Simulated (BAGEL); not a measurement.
# C2H6Si (SMILES C[Si]C): B3LYP/6-31G(d) (density fitting with qzvpp-jkfit, spherical functions)

Aim: the energy change on altering one bond length of C2H6Si at B3LYP/6-31G* (density fitting with qzvpp-jkfit, spherical functions), from 2 runs. 

The calculation is run with BAGEL 1.2.2.

2 further runs of the same task are left out: 2 set aside as unsound or not needed.

## (1) The molecule

C2H6Si: 9 atoms, total charge 0, spin state singlet. As SMILES, `C[Si]C`. The coordinates come from a PBE0-D4/def2-TZVP relaxation.

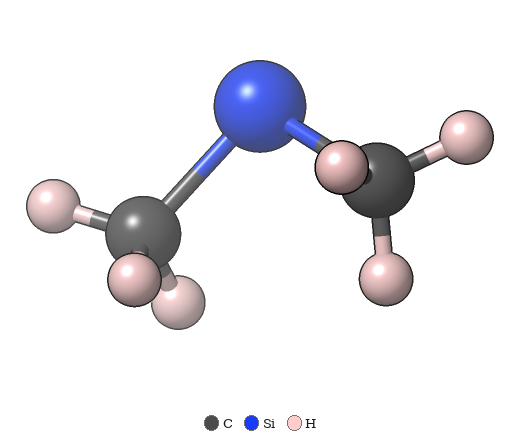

Viewed from a chosen angle; carbon dark grey, silicon blue, hydrogen pink.

## (2) A single-point energy at B3LYP/6-31G(d) (density fitting with qzvpp-jkfit, spherical functions)

Contents of job.json:

```json
{ "bagel" : [

{
  "title" : "molecule",
  "basis" : "6-31gs.json",
  "df_basis" : "qzvpp-jkfit",
  "angstrom" : "true",
  "geometry" : [
    { "atom" : "C", "xyz" : [   -0.527400,    1.047300,   -0.805300 ] },
    { "atom" : "Si", "xyz" : [    0.896800,   -0.199700,   -0.912800 ] },
    { "atom" : "C", "xyz" : [    0.601900,   -1.069400,    0.746000 ] },
    { "atom" : "H", "xyz" : [   -1.430700,    0.480400,   -1.082200 ] },
    { "atom" : "H", "xyz" : [   -0.439700,    1.875000,   -1.511000 ] },
    { "atom" : "H", "xyz" : [   -0.703500,    1.436700,    0.202600 ] },
    { "atom" : "H", "xyz" : [   -0.455600,   -1.193000,    1.001000 ] },
    { "atom" : "H", "xyz" : [    1.117900,   -2.026600,    0.837300 ] },
    { "atom" : "H", "xyz" : [    1.028800,   -0.397000,    1.507100 ] }
  ]
},
{
  "title" : "ks",
  "xc_func" : "b3lyp",
  "charge" : 0
},
{
  "title" : "print",
  "file" : "orbitals.molden",
  "orbitals" : "true"
}

]}
```

The basis set 6-31G* is read from a file made from the Basis Set Exchange's data (not shown).

Launch:

```sh
$ BAGEL_NUM_THREADS=1 BAGEL job.json > job.out
```

Standard output:

```text
* using 1 threads per process

  ===============================================================
  ===============================================================

  *** Geometry ***

  { "atom" : "C", "xyz" : [     -0.996642,      1.979110,     -1.521796 ] },
  { "atom" : "Si", "xyz" : [      1.694706,     -0.377378,     -1.724942 ] },
  { "atom" : "C", "xyz" : [      1.137426,     -2.020873,      1.409736 ] },
  { "atom" : "H", "xyz" : [     -2.703631,      0.907824,     -2.045062 ] },
  { "atom" : "H", "xyz" : [     -0.830913,      3.543236,     -2.855376 ] },
  { "atom" : "H", "xyz" : [     -1.329422,      2.714970,      0.382859 ] },
  { "atom" : "H", "xyz" : [     -0.860959,     -2.254443,      1.891616 ] },
  { "atom" : "H", "xyz" : [      2.112525,     -3.829719,      1.582268 ] },
  { "atom" : "H", "xyz" : [      1.944150,     -0.750221,      2.848006 ] },

  Number of auxiliary basis functions:      386

  Since a DF basis is specified, we compute 2- and 3-index integrals:
    o Being stored without compression. Storage requirement is 0.010 GB

  Number of basis functions:       58
  Number of electrons      :       32

    * METHOD: MOLECULE                             0.11

  *** Kohn-Sham DFT ***

    * Removing 15804 points whose weight is below 1.00e-10
    * Grid points: 118350

  === Nuclear Repulsion ===
    97.7047894472

       - DIIS with orbital gradients will be used.

  === KS iteration (b3lyp / 6-31gs.json) ===
      0       -349.37157542          0.16351049           0.19
      1       -359.81135048          0.11443377           0.18
      2       -357.23523681          0.19931099           0.18
      3       -367.53279811          0.07879200           0.18
      4       -368.51047509          0.04947427           0.18
      5       -369.21883817          0.01234068           0.18
      6       -369.26294427          0.00356400           0.18
      7       -369.26576173          0.00156080           0.19
      8       -369.26644051          0.00027772           0.18
      9       -369.26646096          0.00003908           0.18
     10       -369.26646143          0.00000828           0.18
     11       -369.26646145          0.00000304           0.18
     12       -369.26646145          0.00000098           0.18
     13       -369.26646145          0.00000017           0.18
     14       -369.26646145          0.00000013           0.18
     15       -369.26646145          0.00000002           0.18
     16       -369.26646145          0.00000001           0.18
    * SCF iteration converged.

    * Permanent dipole moment:
           (    0.417861,    -0.091705,    -0.428975) a.u.

    * METHOD: KS                                   3.56

    * METHOD: PRINT                                0.01

  ===============================================================
```

It took 3.9 s on 1 thread of Arm Neoverse V2, shared host; peak memory 0.33 GiB.

## (3) The distorted shape at the same level

Contents of input.json:

```json
{ "bagel" : [

{
  "title" : "molecule",
  "basis" : "6-31gs.json",
  "df_basis" : "qzvpp-jkfit",
  "angstrom" : "true",
  "geometry" : [
    { "atom" : "C", "xyz" : [      -0.655451,       0.845610,      -1.033597 ] },
    { "atom" : "Si", "xyz" : [       0.768749,      -0.401390,      -1.141097 ] },
    { "atom" : "C", "xyz" : [       0.473849,      -1.271090,       0.517703 ] },
    { "atom" : "H", "xyz" : [      -1.558751,       0.278710,      -1.310497 ] },
    { "atom" : "H", "xyz" : [      -0.567751,       1.673310,      -1.739297 ] },
    { "atom" : "H", "xyz" : [      -0.831551,       1.235010,      -0.025697 ] },
    { "atom" : "H", "xyz" : [      -0.583651,      -1.394690,       0.772703 ] },
    { "atom" : "H", "xyz" : [       0.989849,      -2.228290,       0.609003 ] },
    { "atom" : "H", "xyz" : [       1.028800,      -0.397000,       1.507100 ] }
  ]
},

{
  "title" : "ks",
  "xc_func" : "b3lyp"
},

{
  "title" : "print",
  "file" : "orbitals.molden",
  "orbitals" : "true"
}

]}
```

The basis set 6-31G* is read from a file made from the Basis Set Exchange's data (not shown).

Launch:

```sh
$ BAGEL_NUM_THREADS=1 BAGEL input.json > input.out
```

Standard output:

```text
* using 1 threads per process

  ===============================================================
  ===============================================================

  *** Geometry ***

  { "atom" : "C", "xyz" : [     -1.238623,      1.597971,     -1.953215 ] },
  { "atom" : "Si", "xyz" : [      1.452725,     -0.758517,     -2.156361 ] },
  { "atom" : "C", "xyz" : [      0.895445,     -2.402012,      0.978317 ] },
  { "atom" : "H", "xyz" : [     -2.945612,      0.526686,     -2.476480 ] },
  { "atom" : "H", "xyz" : [     -1.072894,      3.162098,     -3.286795 ] },
  { "atom" : "H", "xyz" : [     -1.571404,      2.333831,     -0.048560 ] },
  { "atom" : "H", "xyz" : [     -1.102941,     -2.635582,      1.460197 ] },
  { "atom" : "H", "xyz" : [      1.870544,     -4.210858,      1.150849 ] },
  { "atom" : "H", "xyz" : [      1.944150,     -0.750221,      2.848006 ] },

  Number of auxiliary basis functions:      386

  Since a DF basis is specified, we compute 2- and 3-index integrals:
    o Being stored without compression. Storage requirement is 0.010 GB

  Number of basis functions:       58
  Number of electrons      :       32

    * METHOD: MOLECULE                             0.11

  *** Kohn-Sham DFT ***

    * Removing 15398 points whose weight is below 1.00e-10
    * Grid points: 118756

  === Nuclear Repulsion ===
    96.6331599901

       - DIIS with orbital gradients will be used.

  === KS iteration (b3lyp / 6-31gs.json) ===
      0       -349.04997877          0.16190001           0.18
      1       -357.92949388          0.11932533           0.18
      2       -351.25345074          0.16248832           0.18
      3       -367.58884950          0.07471457           0.18
      4       -368.72109306          0.04178246           0.18
      5       -369.20762326          0.00861387           0.18
      6       -369.22199217          0.00536960           0.18
      7       -369.23180028          0.00099249           0.18
      8       -369.23210641          0.00032938           0.18
      9       -369.23213576          0.00006570           0.19
     10       -369.23213697          0.00001299           0.19
     11       -369.23213702          0.00000248           0.18
     12       -369.23213702          0.00000082           0.19
     13       -369.23213702          0.00000025           0.19
     14       -369.23213702          0.00000005           0.19
     15       -369.23213702          0.00000003           0.19
     16       -369.23213702          0.00000001           0.19
     17       -369.23213702          0.00000000           0.19
    * SCF iteration converged.

    * Permanent dipole moment:
           (    0.449577,    -0.038613,    -0.364751) a.u.

    * METHOD: KS                                   3.74

    * METHOD: PRINT                                0.01

  ===============================================================
```

Wall time 4.2 s (1 thread of Arm Neoverse V2, shared host); peak memory 0.33 GiB.

## (4) Outcome

Level: B3LYP/6-31G* (density fitting with qzvpp-jkfit, spherical functions).

| quantity | value |
| --- | --- |
| first shape: total energy | -369.26646 Eh |
| first shape: dipole moment | 1.54 D |
| first shape: HOMO energy | -5.57 eV |
| first shape: LUMO energy | -2.10 eV |
| first shape: HOMO–LUMO gap | 3.47 eV |
| distorted shape: total energy | -369.23214 Eh |
| distorted shape: dipole moment | 1.47 D |
| distorted shape: HOMO energy | -5.63 eV |
| distorted shape: LUMO energy | -2.15 eV |
| distorted shape: HOMO–LUMO gap | 3.48 eV |
| energy change with the C3–H9 bond stretched from 1.102 to 1.432 Å | 0.934 eV |

In words: With the C3–H9 bond stretched from 1.102 to 1.432 Å the energy rises by 0.93 eV (90.1 kJ/mol). The first shape isn't relaxed at this level, so the change isn't measured from a minimum.
